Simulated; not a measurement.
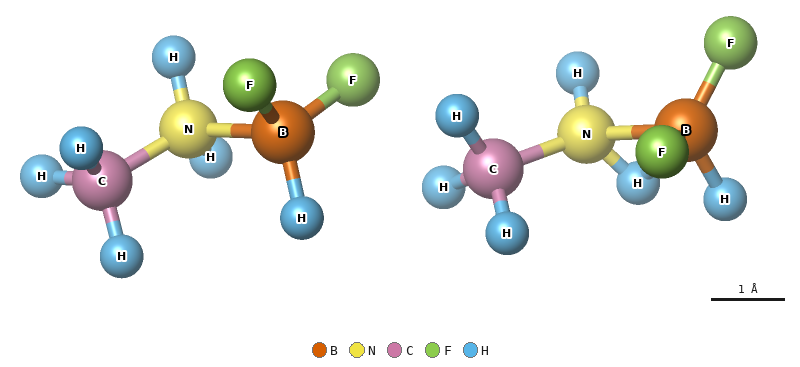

Two geometries of CH6BF2N (started from a transition state, displaced along its imaginary mode), drawn at one scale. One is the start of a relaxation, the other its converged end. A ball-and-stick model, seen from a free direction.

These are results of an electronic-structure code, RKS PBE0-D4/def2-TZVP, not measurements. Set-up: force threshold 0.005 eV/Å; at most 200 steps.

> Which geometry has the lower energy?

The left one is the relaxed one. The largest moves after the best rigid fit, 0.94 Å, are those of F and H atoms. Largest moves by element: F 0.94 Å, H 0.93 Å, C 0.21 Å, B 0.11 Å, N 0.08 Å. Among the contacts that change: B–H 1.523 → 2.189 Å, B–H 1.235 → 1.216 Å, B–F 1.367 → 1.382 Å, H–N 1.003 → 1.016 Å. Among the angles between lasting bonds that change: B–N–H 64.8° → 107.4°, H–N–H 119.7° → 106.9°, N–B–H 94.2° → 106.1°. Among other motions, groups turn about B–N by about 60°. The energy falls by 1.208 eV in 14 accepted moves (15 points after the start). Largest force component: 3 eV/Å at the start, 0.0021 eV/Å at the end. The line search rejected the trial step at point 14 of the run, counted from 0. Cost: 40 s on 4 threads of Arm Neoverse V1, with other jobs on the host.
